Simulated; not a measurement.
# Run report: YbSi₂, single-point calculation

- system: YbSi₂ (P6/mmm, 3 atoms in the cell)
- method: DFT PBEsol, scalar-relativistic, plane waves, PAW, no spin polarisation

The structure was built on a prototype by a generator; it need not be a known phase. Figures and captions count atoms from 1; the log counts them from 0 in places.

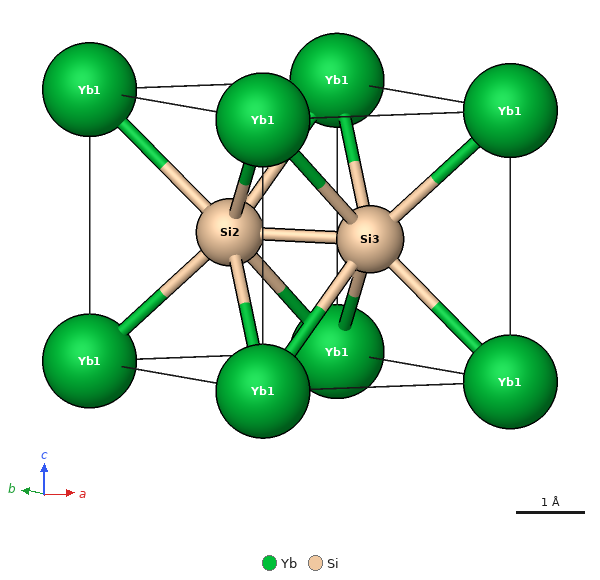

The structure (ball-and-stick view of the cell of the calculation, seen at an oblique angle; atoms are numbered from 1 in the order of the input). Near neighbours in the crystal (not all of them lie inside the picture): Yb has 12 Si at 2.98 Å; Si has 3 Si at 2.18 Å and 6 Yb at 2.98 Å.

Summary

| quantity | value |
| --- | --- |
| outcome | converged |
| space group (tolerance 0.01 Å) | P6/mmm (191) |
| electrons treated | 32 |
| free energy | −14920.8239 eV |
| Fermi energy | 13.966 eV |
| gap on the k-point mesh | none (metallic) |
| pressure | 12.01 GPa |
| largest force (length of the vector) | under 0.001 eV/Å |
| hardware | 4 threads of Arm Neoverse V1, 24 GiB of memory available, shared host |
| wall time | 0.74 s (CPU time 2 s) |
| peak memory | 0.33 GiB |

The input
```yaml
crystal:
  lattice:
    - [3.7676623748, 0.0, 0.0]
    - [-1.8838311875, 3.2628913295, 0.0]
    - [0.0, 0.0, 4.0794818866]
  atoms:
    - { symbol: Yb, position: [0.0, 0.0, 0.0] }
    - { symbol: Si, position: [0.3333333333, 0.6666666667, 0.5] }
    - { symbol: Si, position: [0.6666666667, 0.3333333333, 0.5] }
basis:
  ecutwfc: 420
kpoints:
  mp_grid: { grid: [6, 6, 4] }
hamiltonian:
  xc: pbesol
scf:
  occupations: { method: gaussian, width: 0.1 }
output:
  forces: true
  stress: true
  eigenvalues: true
```

Launch command:
```bash
dft run input.yaml --threads 4 --pin off --max-ram 10240MiB --backend cpu --events-out ev --progress --plain --runs-dir out
```

Log
```
Engine: dft, aarch64-unknown-linux-gnu
Pseudopotentials: kind: paw
Pseudopotential: Yb, paw, valence charge 24, recommended cutoff 420 eV (normal), Yb.paw
Pseudopotential: Si, paw, valence charge 4, recommended cutoff 420 eV (normal), Si.paw
Functional definition: PBEsol
  exchange = pbesol_x
  correlation = pbesol_c
Crystal: 3 atoms, lattice volume = 50.151 Å³
Basis set: ecut = 420 eV, 985 PW (Γ), exchange–correlation on 54×54×60 points (8 copies of the dense FFT grid, shifted against one another)
Bands: 20, of which v1, the nominal top of the filled ones, is band 16 counted from 1 (15 counted from 0)
Symmetry: 24 space group operations
Space group: P6/mmm (ITA 191), of the structure as read, at distance tolerance 3.7e-5 Å
k-points: 21 of 144
Non-local potential: Yb, projectors of the file, l = 0: 3, l = 1: 2, l = 2: 2, l = 3: 3
Non-local potential: Si, projectors of the file, l = 0: 2, l = 1: 2, l = 2: 2
PAW form: soft (Blöchl's): semilocal exchange-correlation on the pseudo side does not see the compensation charge
PAW frozen core: Yb, regenerated for the run's functional, and the local potential with it (the file was generated under x = pbe(κ = 0.804, μ = 0.2195149727645171), c = pbe(β = 0.06672455060314922))
PAW frozen core: Si, regenerated for the run's functional, and the local potential with it (the file was generated under x = pbe(κ = 0.804, μ = 0.2195149727645171), c = pbe(β = 0.06672455060314922))
PAW one-centre angular grid: Yb, 590 points (default); XC on 64 Gauss nodes
PAW one-centre angular grid: Si, 110 points (default); XC on 64 Gauss nodes
Initial density: superposition of atomic densities (neutral atoms: chi_scale 0, normalization atom), corrected by the library's trained network
Initial wavefunctions: pseudopotential atomic-orbital guess
Functional: x = pbesol(κ = 0.804, μ = 0.12345679012345678), c = pbesol(β = 0.046)
SCF iter   1: F=—  HF=-14920.828301 eV  |F-HF|=—  |Δ(HF+E_count)|=         —  Δρ=3.45e-3  dr2=1.60e-2  ethr=1.77e-3  ⟨swp⟩=6.5  Hψ=2319  notcnv=0
preconditioner: auto → Resta (q_TF=auto, 2.531 Å⁻¹)  ε∞=9.9  [insulator: Δε(μ)=0.142 eV  Ē_g=9.618 eV  σ=0.100 eV  W_gap=0.68  n_scr=20 (ndim 8)  ℏωp=28.7 eV  f_vac=0.000  D(μ)=1.17/eV (n_scr^D=8)  ε∞_Penn≈9.9]
SCF iter   2: F=—  HF=-14920.825147 eV  |F-HF|=—  |Δ(HF+E_count)|=   3.15e-3  Δρ=1.94e-3  dr2=4.04e-3  ethr=5.00e-5  ⟨swp⟩=2.0  Hψ=804  notcnv=0
SCF iter   3: F=—  HF=-14920.823967 eV  |F-HF|=—  |Δ(HF+E_count)|=   1.18e-3  Δρ=7.97e-4  dr2=4.87e-4  ethr=1.26e-5  ⟨swp⟩=2.1  Hψ=672  notcnv=0
SCF iter   4: F=—  HF=-14920.823873 eV  |F-HF|=—  |Δ(HF+E_count)|=   9.35e-5  Δρ=2.68e-4  dr2=5.37e-5  ethr=1.52e-6  ⟨swp⟩=2.0  Hψ=668  notcnv=0
SCF iter   5: F=—  HF=-14920.823864 eV  |F-HF|=—  |Δ(HF+E_count)|=   8.76e-6  Δρ=1.07e-4  dr2=5.87e-6  ethr=1.68e-7  ⟨swp⟩=2.1  Hψ=678  notcnv=0
SCF iter   6: F=—  HF=-14920.823865 eV  |F-HF|=—  |Δ(HF+E_count)|=   3.83e-7  Δρ=6.28e-5  dr2=2.07e-6  ethr=1.84e-8  ⟨swp⟩=2.2  Hψ=693  notcnv=0
SCF iter   7: F=-14920.823864 eV  HF=-14920.823864 eV  |F-HF|=4.26e-8  |Δ(HF+E_count)|=   2.19e-7  Δρ=5.79e-6  dr2=2.08e-8  ethr=3.13e-10  ⟨swp⟩=6.1  Hψ=2549  notcnv=0
SCF 1 converged in 7 iterations: F = -14920.823864 eV  dr2 = 2.08e-8
  greatest PAW one-centre occupation: 0.997 electrons in one spin orbital (limit 2), on the Yb atom at site 0 (counted from 0), in its partial waves of l = 0
SCF converged after 7 iterations
Free energy (F): -14920.823864 eV
Harris-Foulkes:  -14920.823864 eV  (|F-HF|=4.26e-8)
Internal energy: -14920.817828 eV  (E = F + TS)
E sigma→0 (E₀):  -14920.820846 eV
Entropy (-TS):   -0.006036 eV (-2.012 meV/atom)
Fermi energy:    13.966054 eV
--- Per-component energies (eV) ---
  E_band       = 135.444901
  E_kinetic    = 455.199534
  E_local      = -6306.363813  (includes V_loc(G=0)·N_el)
  E_nonlocal   = 591.393068
  E_hartree    = 2790.220453
  E_xc         = -280.575125
  E_vxc        = -308.412780  (∫ρ·V_xc dr)
  E_paw        = -8226.331138  (= ΣΔE_a)
  E_vpaw       = 123.197353  (= ΣTr[D̂ρ^β])
  E_aug_tail   = 0.000014  (compensation charges beyond the density's cutoff)
  E_ewald      = -3945.553137
  E_core_change = 1.192315  (= ΣΔE_core)
  E_smearing   = -0.006036  (= −TS)
  E_closure    = -0.000000  (closes the sum)
  Σ components = -14920.823864   (vs F -14920.823864, Δ=0.00e0)
--- Forces (eV/Å), atoms counted from 1 ---
  atom   1  Yb    -0.00000000     0.00000000     0.00000000
  atom   2  Si    -0.00000000     0.00000000     0.00000000
  atom   3  Si     0.00000000    -0.00000000     0.00000000
  max |Σ_I F_I| component: 3.70e-17 eV/Å
--- Stress (GPa, compression-positive) ---
       19.680120       0.000000       0.000000
       -0.000000      19.680120       0.000000
        0.000000       0.000000      -3.340029
  P = ⅓ Tr σ = 12.0067 GPa (120.067 kbar)
--- Band table (eV; the first three rows and the last of 21) ---
  k-point 0: bands = ["-37.4180", "-9.8674", "-9.5918", "-9.5918", "0.7588", "10.8196", "10.8196", "10.8453", "12.3551", "13.0516", "13.0916", "13.0916", "13.2089", "13.2089", "13.4278", "13.4453", "15.0777", "15.6476", "15.6477", "18.0458"]
  k-point 1: bands = ["-37.4171", "-9.9456", "-9.5866", "-9.5866", "1.2403", "8.6061", "11.0347", "11.0347", "13.1328", "13.1328", "13.1419", "13.1597", "13.2990", "13.2990", "13.4454", "14.3789", "14.3789", "15.0364", "15.3282", "17.0002"]
  k-point 2: bands = ["-37.4161", "-10.0214", "-9.5813", "-9.5813", "1.8378", "7.2044", "11.2823", "11.2823", "13.1820", "13.2272", "13.2851", "13.2851", "13.4456", "13.4844", "13.4844", "13.5587", "13.5587", "15.7230", "15.7230", "15.7418"]
  k-point 20: bands = ["-37.4057", "-9.9199", "-9.7639", "-9.7639", "4.5162", "4.5162", "8.2758", "11.1885", "11.1885", "13.2478", "13.2478", "13.2553", "13.2553", "13.2583", "13.2736", "13.4149", "15.1507", "18.4307", "18.4307", "18.5686"]
```

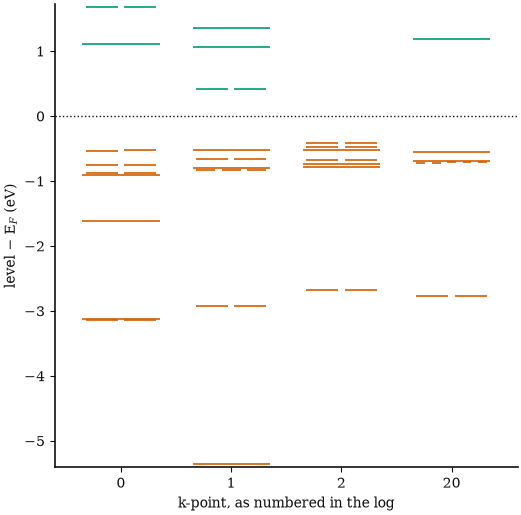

Kohn–Sham levels near the Fermi level (dotted) at the few k-points that the log prints; levels within 0.02 eV of each other stand side by side. The system is metallic on the full mesh.
